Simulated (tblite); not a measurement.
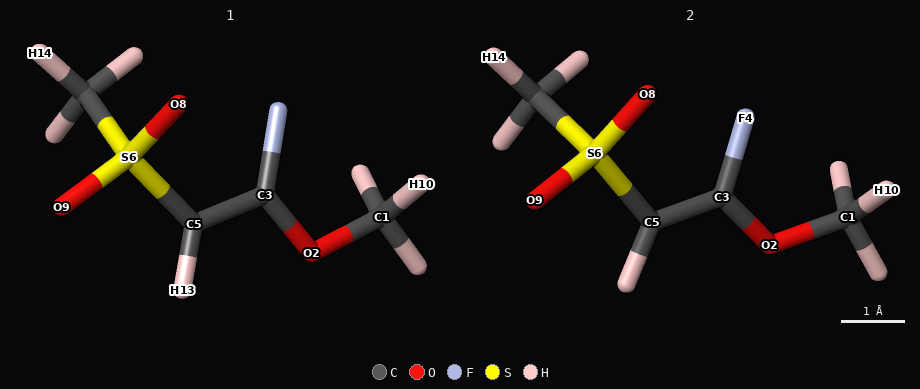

Two geometries of C$_{4}$H$_{7}$FO$_{3}$S (charge +1, multiplicity 2), drawn at one scale. One is the start of a relaxation, the other its converged end. A stick model, seen at a tilt.

Computed with GFN2-xTB geometry optimisation, gas phase in tblite 0.8.0. 

> Which of the two is the end point?

Structure 2 is the relaxed one. The energy falls by 13.8 kcal/mol in 81 geometry steps. The largest move after the best rigid fit is that of an H atom, 0.47 Å. Largest moves by element: H 0.47 Å, O 0.33 Å, F 0.23 Å, C 0.16 Å, S 0.12 Å. Some distances before and after: C–S 1.773 → 1.856 Å, C–C 1.431 → 1.359 Å, C–O 1.355 → 1.286 Å, C–S 1.723 → 1.791 Å. Bond angles that change, for instance: C–O–C 111.9° → 121.4°, O–C–C 117.1° → 124.0°, O–C–F 122.7° → 116.5°. Groups turn about C–S by about 20°.

The GFN2-xTB geometry optimisation behind this (16 atoms in its input) needed 0.61 s on one thread of Arm Neoverse V1, with a peak memory of 0.18 GiB. The host was shared, so the time is rough.
